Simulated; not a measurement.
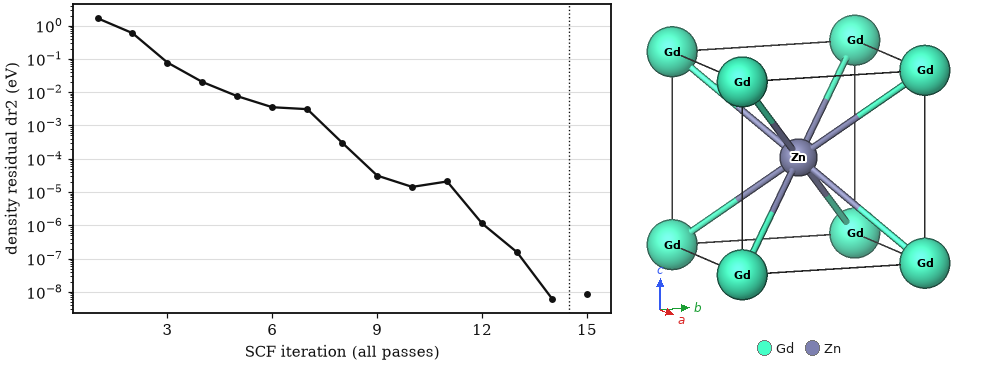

Beside the plot: the structure in its conventional cell.

The plot shows the SCF iterations of a calculation: density residual dr2. The dotted line parts a first SCF on fewer bands from the closing SCF on all bands, which starts from the first one's density.

The run: GdZn (Pm-3m, 2 atoms in the cell), by the program, DFT PBE+U, scalar-relativistic, plane waves, PAW; cutoff 420 eV, 8×8×8 k-mesh, Gaussian smearing of 0.05 eV, non-collinear spins, U = 7 eV on Gd f.

> Did the calculation converge?

It did not finish: the time limit cut it off after 15 iterations in all. There are 2 passes, of 14 and 1 iterations. The program keeps the magnetisation out of the quasi-Newton mixer until iteration 6 and then restarts the mixer with it.

The PBE+U single point behind this (2 atoms in its input) was stopped at its time limit after 4 min of wall time on 4 threads of Arm Neoverse V1, with a peak memory of 2.8 GiB. The host was shared, and the program was a development build.
